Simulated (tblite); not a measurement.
# Geometry relaxation, with input and output: C$_{5}$H$_{3}$BrF$_{3}$N$_{3}$

- system: C$_{5}$H$_{3}$BrF$_{3}$N$_{3}$, SMILES Cc1nnnc(C(F)(F)F)c1Br
- method: GFN2-xTB geometry optimisation, gas phase (tblite 0.8.0)

It belongs to a series of runs on one base structure; here: H replaced by CF3.

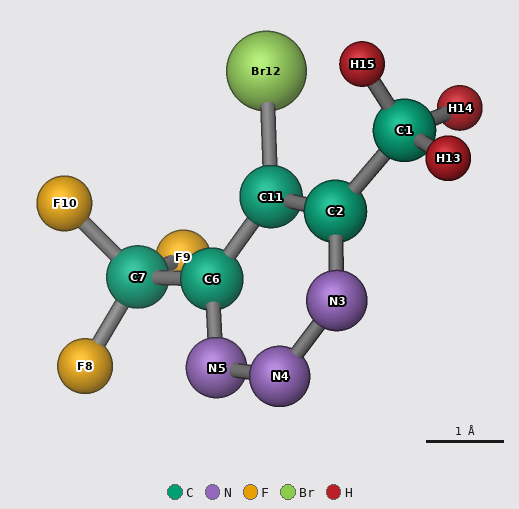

**Figure 1.** The input geometry (ball-and-stick view, seen at a tilt; atoms are numbered from 1 in the order of the input).

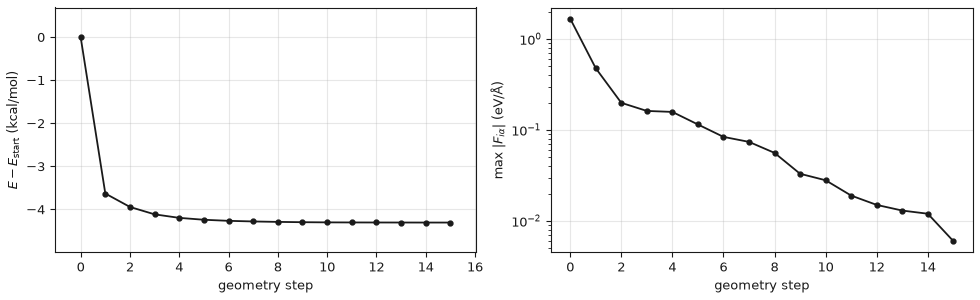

**Figure 2.** Progress of the relaxation, step by step (steps are counted from 0).

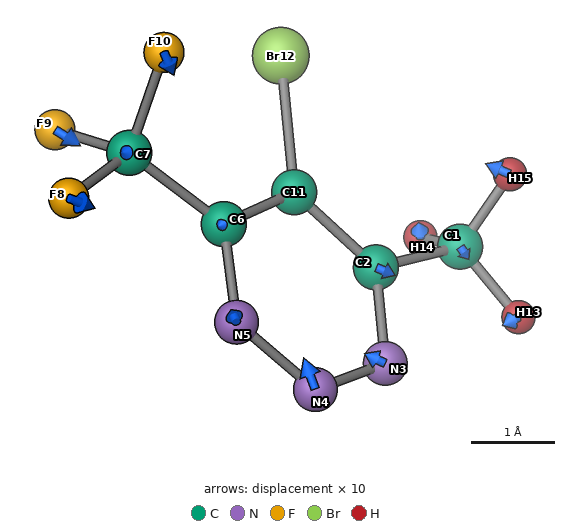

**Figure 3.** The starting structure with the displacements as blue arrows, magnified 10 times (ball-and-stick view, seen at a tilt). The two geometries are laid on each other by the best rigid fit. N4 moves most after the best rigid fit: 0.042 Å. By element the largest moves are N 0.042 Å, F 0.042 Å, H 0.034 Å, C 0.027 Å, Br 0.006 Å. Among the contacts that change: C7–F8 1.371 → 1.327 Å, N5–C6 1.358 → 1.328 Å, C7–F10 1.372 → 1.342 Å, C2–C11 1.381 → 1.409 Å. Among the angles that change: H13–C1–H15 106.2° → 109.9°, H14–C1–H15 110.1° → 107.5°, H13–C1–H14 107.4° → 109.9°. After 15 geometry steps the energy has fallen by 4.30 kcal/mol. The largest force component goes from 1.7 to 0.006 eV/Å. (Atoms are counted from 1 in the order of the input.)

The input and output of the run follow.

Input file
```
{"job": {"kind": "relax", "xc": "GFN2-xTB", "basis": "xTB"}, "charge": 0, "multiplicity": 1}
C     -2.538200    -0.254800     0.239700
C     -1.167900     0.329800     0.235400
N     -1.068600     1.611800     0.636700
N      0.084300     2.217200     0.662400
N      1.187700     1.591900     0.349000
C      1.143400     0.297100    -0.056700
C      2.466500    -0.331500    -0.419100
F      3.540700     0.509800    -0.285700
F      2.513500    -0.779800    -1.704600
F      2.764200    -1.416800     0.365000
C     -0.045800    -0.393300    -0.119100
Br    -0.158900    -2.205500    -0.661600
H     -3.285000     0.496600     0.573900
H     -2.823200    -0.574500    -0.769800
H     -2.617100    -1.090100     0.932600
```

The first line tells a small driver script what to run in tblite; the rest is the geometry in Å.

Launched with:
```bash
OMP_NUM_THREADS=1 python <driver script> task.json out
```

Log
```
step      E/eV     max force
  0   -1067.35642    1.938
  1   -1067.51384    0.492
  2   -1067.52737    0.265
  3   -1067.53481    0.172
  4   -1067.53835    0.160
  5   -1067.54026    0.117
  6   -1067.54134    0.087
  7   -1067.54197    0.076
  8   -1067.54241    0.060
  9   -1067.54272    0.033
 10   -1067.54289    0.029
 11   -1067.54297    0.019
 12   -1067.54301    0.017
 13   -1067.54304    0.013
 14   -1067.54307    0.012
 15   -1067.54308    0.007
```

Trajectory as extended XYZ (Å, eV, eV/Å), 16 frames, from step=0 to step=15
```
15
Properties=species:S:1:pos:R:3:forces:R:3 step=0 energy=-1067.35642
C    -2.5382   -0.2548    0.2397   -0.6520   0.6320   0.0670
C    -1.1679    0.3298    0.2354   -1.4320   1.0580   0.7660
N    -1.0686    1.6118    0.6367    1.1350  -0.2720  -0.4670
N     0.0843    2.2172    0.6624    0.2410  -1.4450  -0.2260
N     1.1877    1.5919    0.3490   -1.1760  -0.4820  -0.2170
C     1.1434    0.2971   -0.0567    0.8330   1.4090   0.3950
C     2.4665   -0.3315   -0.4191    1.6770  -0.2930  -0.0850
F     3.5407    0.5098   -0.2857   -1.2680  -0.7100  -0.0870
F     2.5135   -0.7798   -1.7046   -0.2480   0.3430   0.8510
F     2.7642   -1.4168    0.3650   -0.4180   0.8310  -0.5420
C    -0.0458   -0.3933   -0.1191    0.3490  -0.5740  -0.3120
Br   -0.1589   -2.2055   -0.6616   -0.0200   0.0360  -0.0010
H    -3.2850    0.4966    0.5739    0.6100  -0.2770  -0.2360
H    -2.8232   -0.5745   -0.7698    0.1760  -0.1030   0.2660
H    -2.6171   -1.0901    0.9326    0.1930  -0.1550  -0.1730
15
Properties=species:S:1:pos:R:3:forces:R:3 step=1 energy=-1067.51384
C    -2.5475   -0.2457    0.2407   -0.3110   0.0900   0.0930
C    -1.1884    0.3449    0.2463    0.0860  -0.2640   0.0500
N    -1.0524    1.6079    0.6301   -0.1190  -0.0810  -0.1450
N     0.0877    2.1966    0.6592    0.1400  -0.2370   0.0510
N     1.1709    1.5850    0.3459    0.1830  -0.0390  -0.1570
C     1.1553    0.3172   -0.0511    0.0860  -0.4050  -0.1090
C     2.4905   -0.3357   -0.4203    0.1870   0.1660   0.1220
F     3.5226    0.4997   -0.2870   -0.2480  -0.0920  -0.0080
F     2.5100   -0.7749   -1.6924   -0.1630   0.1120   0.2400
F     2.7583   -1.4049    0.3573   -0.1910   0.2340  -0.1330
C    -0.0408   -0.4015   -0.1236   -0.0510   0.4780   0.1070
Br   -0.1592   -2.2050   -0.6617   -0.0010   0.0310  -0.0040
H    -3.2763    0.4926    0.5705    0.1050   0.0960  -0.0550
H    -2.8206   -0.5759   -0.7660    0.1330  -0.0790   0.1790
H    -2.6144   -1.0923    0.9301    0.1640  -0.0100  -0.2320
15
Properties=species:S:1:pos:R:3:forces:R:3 step=2 energy=-1067.52737
C    -2.5527   -0.2438    0.2421   -0.0150  -0.0090   0.0340
C    -1.1884    0.3420    0.2478   -0.0680  -0.1170   0.0520
N    -1.0531    1.6065    0.6275   -0.0530  -0.0590  -0.0880
N     0.0900    2.1917    0.6597    0.0740  -0.1710   0.0210
N     1.1725    1.5840    0.3434    0.1880  -0.1280  -0.1360
C     1.1573    0.3125   -0.0523    0.0780  -0.1360  -0.0460
C     2.4948   -0.3335   -0.4186   -0.1490   0.0930   0.0680
F     3.5177    0.4977   -0.2872    0.0110   0.1120   0.0300
F     2.5074   -0.7730   -1.6881   -0.1280   0.0640   0.0730
F     2.7551   -1.4007    0.3548   -0.1100   0.0590   0.0070
C    -0.0412   -0.3950   -0.1223   -0.0090   0.1470   0.0310
Br   -0.1592   -2.2045   -0.6617   -0.0040   0.0640   0.0090
H    -3.2742    0.4938    0.5695   -0.0220   0.1990   0.0040
H    -2.8185   -0.5772   -0.7631    0.0880  -0.0790   0.1110
H    -2.6118   -1.0926    0.9265    0.1200  -0.0390  -0.1700
15
Properties=species:S:1:pos:R:3:forces:R:3 step=3 energy=-1067.53481
C    -2.5552   -0.2430    0.2434    0.0500   0.0190   0.0210
C    -1.1907    0.3390    0.2498   -0.0280  -0.0100   0.0110
N    -1.0539    1.6045    0.6244    0.0490  -0.0120  -0.0190
N     0.0926    2.1855    0.6602    0.0580  -0.1260  -0.0330
N     1.1766    1.5805    0.3394    0.0790  -0.0700  -0.0460
C     1.1602    0.3087   -0.0536   -0.0270   0.0270  -0.0050
C     2.4939   -0.3309   -0.4165   -0.1510   0.0260   0.0040
F     3.5156    0.4991   -0.2866    0.0630   0.1540   0.0420
F     2.5035   -0.7707   -1.6845   -0.0980   0.0400  -0.0250
F     2.7513   -1.3975    0.3539   -0.0580  -0.0290   0.0850
C    -0.0414   -0.3898   -0.1213   -0.0220  -0.0930  -0.0090
Br   -0.1594   -2.2029   -0.6615   -0.0050   0.0750   0.0160
H    -3.2736    0.4984    0.5691   -0.0270   0.1620   0.0100
H    -2.8158   -0.5794   -0.7595    0.0440  -0.0770   0.0280
H    -2.6081   -1.0936    0.9215    0.0730  -0.0850  -0.0810
15
Properties=species:S:1:pos:R:3:forces:R:3 step=4 energy=-1067.53835
C    -2.5562   -0.2418    0.2446    0.0490   0.0250   0.0100
C    -1.1920    0.3371    0.2511    0.0060   0.0380  -0.0180
N    -1.0533    1.6033    0.6224    0.0850  -0.0140   0.0160
N     0.0952    2.1797    0.6598    0.0360   0.0020  -0.0330
N     1.1799    1.5778    0.3366    0.0260  -0.0360   0.0060
C     1.1610    0.3069   -0.0544   -0.0790   0.0490   0.0020
C     2.4916   -0.3290   -0.4154   -0.0530  -0.0050  -0.0160
F     3.5150    0.5023   -0.2856    0.0030   0.0980   0.0350
F     2.4995   -0.7686   -1.6829   -0.0700   0.0310  -0.0530
F     2.7480   -1.3960    0.3547   -0.0340  -0.0290   0.0880
C    -0.0420   -0.3885   -0.1209   -0.0180  -0.1580  -0.0140
Br   -0.1595   -2.2007   -0.6612   -0.0070   0.0440   0.0090
H    -3.2735    0.5036    0.5689   -0.0010   0.0960   0.0040
H    -2.8134   -0.5821   -0.7570    0.0190  -0.0580  -0.0070
H    -2.6048   -1.0959    0.9172    0.0380  -0.0820  -0.0290
15
Properties=species:S:1:pos:R:3:forces:R:3 step=5 energy=-1067.54026
C    -2.5564   -0.2406    0.2456    0.0240   0.0130   0.0020
C    -1.1923    0.3365    0.2514    0.0320   0.0250  -0.0320
N    -1.0515    1.6022    0.6215    0.0840   0.0020   0.0310
N     0.0974    2.1767    0.6591    0.0340   0.0740  -0.0220
N     1.1824    1.5756    0.3350   -0.0190  -0.0020   0.0300
C     1.1599    0.3061   -0.0550   -0.0590   0.0120  -0.0040
C     2.4899   -0.3278   -0.4149    0.0000  -0.0160  -0.0110
F     3.5142    0.5055   -0.2844   -0.0550   0.0330   0.0230
F     2.4959   -0.7668   -1.6826   -0.0410   0.0260  -0.0410
F     2.7454   -1.3954    0.3566   -0.0210   0.0010   0.0550
C    -0.0428   -0.3901   -0.1208   -0.0210  -0.1150  -0.0030
Br   -0.1597   -2.1987   -0.6608   -0.0100  -0.0050  -0.0030
H    -3.2732    0.5081    0.5688    0.0290   0.0300  -0.0060
H    -2.8117   -0.5846   -0.7556    0.0070  -0.0320  -0.0090
H    -2.6021   -1.0986    0.9142    0.0180  -0.0480  -0.0080
15
Properties=species:S:1:pos:R:3:forces:R:3 step=6 energy=-1067.54134
C    -2.5561   -0.2398    0.2462    0.0090  -0.0020  -0.0060
C    -1.1918    0.3363    0.2509    0.0340   0.0170  -0.0200
N    -1.0490    1.6017    0.6215    0.0500   0.0080   0.0250
N     0.0994    2.1764    0.6583    0.0220   0.0840  -0.0060
N     1.1836    1.5743    0.3347   -0.0180   0.0010   0.0190
C     1.1584    0.3056   -0.0554   -0.0310  -0.0160   0.0000
C     2.4888   -0.3274   -0.4147    0.0050  -0.0120  -0.0010
F     3.5126    0.5079   -0.2833   -0.0820  -0.0080   0.0120
F     2.4930   -0.7652   -1.6832   -0.0180   0.0210  -0.0150
F     2.7435   -1.3949    0.3587   -0.0120   0.0250   0.0180
C    -0.0437   -0.3928   -0.1207   -0.0030  -0.0360   0.0050
Br   -0.1601   -2.1978   -0.6607   -0.0140  -0.0490  -0.0150
H    -3.2724    0.5113    0.5686    0.0480  -0.0140  -0.0120
H    -2.8105   -0.5867   -0.7549    0.0030  -0.0080  -0.0010
H    -2.6002   -1.1009    0.9122    0.0080  -0.0090  -0.0030
15
Properties=species:S:1:pos:R:3:forces:R:3 step=7 energy=-1067.54197
C    -2.5555   -0.2394    0.2464    0.0140  -0.0090  -0.0100
C    -1.1910    0.3366    0.2503    0.0240   0.0040  -0.0020
N    -1.0467    1.6015    0.6220    0.0140   0.0190   0.0140
N     0.1009    2.1779    0.6578    0.0170   0.0420   0.0000
N     1.1840    1.5735    0.3348   -0.0090   0.0060   0.0040
C     1.1569    0.3050   -0.0557   -0.0010  -0.0240   0.0060
C     2.4879   -0.3274   -0.4147   -0.0160  -0.0040   0.0060
F     3.5103    0.5093   -0.2825   -0.0740  -0.0170   0.0050
F     2.4911   -0.7640   -1.6839   -0.0040   0.0130   0.0060
F     2.7422   -1.3942    0.3603   -0.0070   0.0290  -0.0050
C    -0.0441   -0.3951   -0.1205    0.0010   0.0160   0.0060
Br   -0.1605   -2.1982   -0.6610   -0.0150  -0.0660  -0.0200
H    -3.2711    0.5129    0.5683    0.0480  -0.0310  -0.0110
H    -2.8098   -0.5880   -0.7546    0.0030   0.0060   0.0030
H    -2.5989   -1.1024    0.9110    0.0050   0.0170  -0.0020
15
Properties=species:S:1:pos:R:3:forces:R:3 step=8 energy=-1067.54241
C    -2.5547   -0.2394    0.2462    0.0220  -0.0100  -0.0120
C    -1.1899    0.3370    0.2499    0.0100   0.0030   0.0150
N    -1.0449    1.6019    0.6227   -0.0130   0.0170   0.0010
N     0.1022    2.1796    0.6574    0.0060  -0.0040   0.0040
N     1.1841    1.5731    0.3350    0.0090   0.0030  -0.0120
C     1.1558    0.3044   -0.0557    0.0080  -0.0160   0.0130
C     2.4868   -0.3275   -0.4146   -0.0320   0.0020   0.0070
F     3.5075    0.5100   -0.2817   -0.0480  -0.0060   0.0030
F     2.4897   -0.7629   -1.6844    0.0010   0.0040   0.0160
F     2.7413   -1.3933    0.3614   -0.0030   0.0180  -0.0140
C    -0.0445   -0.3966   -0.1204    0.0050   0.0350   0.0010
Br   -0.1611   -2.1998   -0.6615   -0.0140  -0.0560  -0.0170
H    -3.2694    0.5134    0.5679    0.0370  -0.0300  -0.0070
H    -2.8092   -0.5888   -0.7543    0.0050   0.0120   0.0010
H    -2.5981   -1.1031    0.9102    0.0060   0.0270   0.0010
15
Properties=species:S:1:pos:R:3:forces:R:3 step=9 energy=-1067.54272
C    -2.5535   -0.2395    0.2459    0.0260  -0.0060  -0.0100
C    -1.1890    0.3375    0.2498    0.0000  -0.0010   0.0200
N    -1.0437    1.6024    0.6232   -0.0220   0.0130  -0.0070
N     0.1033    2.1807    0.6571    0.0000  -0.0330   0.0030
N     1.1843    1.5729    0.3349    0.0130   0.0040  -0.0170
C     1.1550    0.3038   -0.0553    0.0090  -0.0040   0.0140
C     2.4853   -0.3276   -0.4144   -0.0320   0.0040   0.0050
F     3.5046    0.5106   -0.2811   -0.0180   0.0120   0.0020
F     2.4887   -0.7620   -1.6845    0.0010  -0.0040   0.0150
F     2.7405   -1.3924    0.3620   -0.0010  -0.0010  -0.0140
C    -0.0446   -0.3973   -0.1203    0.0000   0.0240  -0.0030
Br   -0.1619   -2.2020   -0.6622   -0.0120  -0.0280  -0.0080
H    -3.2674    0.5133    0.5675    0.0190  -0.0190  -0.0010
H    -2.8088   -0.5892   -0.7542    0.0090   0.0130  -0.0050
H    -2.5973   -1.1032    0.9097    0.0100   0.0240   0.0060
15
Properties=species:S:1:pos:R:3:forces:R:3 step=10 energy=-1067.54289
C    -2.5524   -0.2397    0.2456    0.0180  -0.0020  -0.0060
C    -1.1885    0.3378    0.2502   -0.0040   0.0000   0.0140
N    -1.0433    1.6030    0.6234   -0.0150   0.0020  -0.0080
N     0.1039    2.1808    0.6570   -0.0060  -0.0280   0.0020
N     1.1846    1.5728    0.3345    0.0080   0.0000  -0.0130
C     1.1547    0.3034   -0.0549    0.0000   0.0030   0.0080
C     2.4840   -0.3276   -0.4142   -0.0150   0.0030   0.0030
F     3.5025    0.5111   -0.2807   -0.0020   0.0210   0.0030
F     2.4881   -0.7616   -1.6842   -0.0010  -0.0080   0.0090
F     2.7401   -1.3919    0.3620   -0.0010  -0.0130  -0.0090
C    -0.0447   -0.3973   -0.1203   -0.0010   0.0050  -0.0040
Br   -0.1626   -2.2038   -0.6627   -0.0100   0.0000   0.0000
H    -3.2659    0.5128    0.5672    0.0060  -0.0070   0.0030
H    -2.8083   -0.5891   -0.7543    0.0120   0.0110  -0.0110
H    -2.5966   -1.1028    0.9096    0.0120   0.0150   0.0090
15
Properties=species:S:1:pos:R:3:forces:R:3 step=11 energy=-1067.54297
C    -2.5517   -0.2398    0.2453    0.0060   0.0000  -0.0030
C    -1.1883    0.3379    0.2506   -0.0020  -0.0020   0.0030
N    -1.0435    1.6032    0.6233   -0.0050  -0.0040  -0.0040
N     0.1040    2.1804    0.6570   -0.0050  -0.0110   0.0000
N     1.1849    1.5728    0.3342   -0.0020  -0.0010  -0.0050
C     1.1546    0.3033   -0.0546   -0.0030   0.0020   0.0010
C     2.4833   -0.3275   -0.4141    0.0000   0.0000   0.0020
F     3.5015    0.5116   -0.2805    0.0000   0.0190   0.0030
F     2.4879   -0.7616   -1.6839   -0.0030  -0.0080   0.0030
F     2.7398   -1.3919    0.3619    0.0000  -0.0140  -0.0050
C    -0.0448   -0.3972   -0.1204   -0.0030  -0.0070  -0.0020
Br   -0.1630   -2.2045   -0.6630   -0.0090   0.0130   0.0040
H    -3.2651    0.5124    0.5672    0.0000  -0.0010   0.0040
H    -2.8079   -0.5889   -0.7545    0.0130   0.0080  -0.0120
H    -2.5961   -1.1024    0.9097    0.0120   0.0070   0.0100
15
Properties=species:S:1:pos:R:3:forces:R:3 step=12 energy=-1067.54301
C    -2.5513   -0.2398    0.2451   -0.0030   0.0000   0.0000
C    -1.1883    0.3378    0.2508    0.0000  -0.0020  -0.0040
N    -1.0437    1.6033    0.6231    0.0020  -0.0060   0.0000
N     0.1040    2.1800    0.6571   -0.0040   0.0040  -0.0010
N     1.1849    1.5728    0.3339   -0.0080  -0.0030   0.0010
C     1.1546    0.3032   -0.0544   -0.0040  -0.0020  -0.0030
C     2.4830   -0.3275   -0.4139    0.0090  -0.0020   0.0010
F     3.5010    0.5122   -0.2804   -0.0040   0.0120   0.0020
F     2.4877   -0.7617   -1.6837   -0.0030  -0.0060   0.0010
F     2.7397   -1.3922    0.3617    0.0010  -0.0090  -0.0030
C    -0.0449   -0.3971   -0.1205   -0.0010  -0.0100   0.0010
Br   -0.1634   -2.2046   -0.6630   -0.0080   0.0150   0.0040
H    -3.2648    0.5122    0.5672   -0.0020   0.0010   0.0030
H    -2.8074   -0.5886   -0.7548    0.0130   0.0060  -0.0100
H    -2.5957   -1.1020    0.9099    0.0110   0.0020   0.0080
15
Properties=species:S:1:pos:R:3:forces:R:3 step=13 energy=-1067.54304
C    -2.5510   -0.2399    0.2450   -0.0080   0.0000   0.0020
C    -1.1882    0.3377    0.2509    0.0020  -0.0010  -0.0090
N    -1.0438    1.6032    0.6230    0.0050  -0.0050   0.0040
N     0.1039    2.1797    0.6571   -0.0020   0.0130  -0.0020
N     1.1849    1.5727    0.3336   -0.0100  -0.0030   0.0050
C     1.1544    0.3031   -0.0543   -0.0020  -0.0040  -0.0050
C     2.4828   -0.3274   -0.4138    0.0100  -0.0030   0.0010
F     3.5005    0.5130   -0.2802   -0.0070   0.0020   0.0020
F     2.4875   -0.7620   -1.6835   -0.0010  -0.0020  -0.0010
F     2.7397   -1.3926    0.3614    0.0030  -0.0020  -0.0020
C    -0.0450   -0.3973   -0.1205    0.0000  -0.0070   0.0030
Br   -0.1639   -2.2044   -0.6629   -0.0070   0.0100   0.0030
H    -3.2645    0.5120    0.5673   -0.0030   0.0010   0.0010
H    -2.8067   -0.5882   -0.7553    0.0120   0.0030  -0.0050
H    -2.5950   -1.1016    0.9103    0.0090  -0.0020   0.0050
15
Properties=species:S:1:pos:R:3:forces:R:3 step=14 energy=-1067.54307
C    -2.5508   -0.2399    0.2448   -0.0070   0.0000   0.0030
C    -1.1882    0.3377    0.2509    0.0010   0.0010  -0.0070
N    -1.0438    1.6030    0.6230    0.0030  -0.0020   0.0050
N     0.1038    2.1797    0.6570   -0.0010   0.0120  -0.0030
N     1.1846    1.5725    0.3335   -0.0070  -0.0030   0.0050
C     1.1542    0.3029   -0.0543    0.0000  -0.0050  -0.0040
C     2.4828   -0.3275   -0.4137    0.0060  -0.0030   0.0000
F     3.4999    0.5137   -0.2800   -0.0060  -0.0050   0.0010
F     2.4873   -0.7622   -1.6833    0.0020   0.0000  -0.0020
F     2.7397   -1.3929    0.3612    0.0050   0.0030  -0.0010
C    -0.0451   -0.3976   -0.1205    0.0010  -0.0010   0.0040
Br   -0.1645   -2.2041   -0.6628   -0.0060   0.0030   0.0010
H    -3.2642    0.5119    0.5674   -0.0040   0.0010  -0.0010
H    -2.8059   -0.5879   -0.7558    0.0090   0.0010  -0.0010
H    -2.5943   -1.1013    0.9107    0.0060  -0.0040   0.0000
15
Properties=species:S:1:pos:R:3:forces:R:3 step=15 energy=-1067.54308
C    -2.5508   -0.2399    0.2448   -0.0030   0.0010   0.0020
C    -1.1881    0.3377    0.2508   -0.0010   0.0020  -0.0030
N    -1.0438    1.6029    0.6231   -0.0010   0.0010   0.0030
N     0.1037    2.1799    0.6569    0.0000   0.0040  -0.0030
N     1.1844    1.5724    0.3336   -0.0020  -0.0010   0.0030
C     1.1541    0.3027   -0.0544    0.0010  -0.0030  -0.0010
C     2.4828   -0.3276   -0.4136    0.0000  -0.0020  -0.0010
F     3.4995    0.5140   -0.2799   -0.0030  -0.0060   0.0000
F     2.4872   -0.7623   -1.6833    0.0030   0.0010  -0.0020
F     2.7398   -1.3931    0.3610    0.0060   0.0040   0.0000
C    -0.0451   -0.3977   -0.1204    0.0000   0.0020   0.0030
Br   -0.1650   -2.2039   -0.6628   -0.0060  -0.0020   0.0000
H    -3.2642    0.5119    0.5674   -0.0040   0.0010  -0.0010
H    -2.8053   -0.5877   -0.7561    0.0060  -0.0010   0.0020
H    -2.5938   -1.1013    0.9109    0.0030  -0.0030  -0.0030
```

Summary

```tsv
quantity	value
outcome	converged
total energy	−1067.5431 eV
hardware	1 CPU thread, shared host
peak memory	0.18 GiB
```

Run time: the GFN2-xTB geometry optimisation behind this (15 atoms in its input) took 0.25 s on one thread of Intel Xeon Platinum 8259CL. The machine was shared with other jobs.
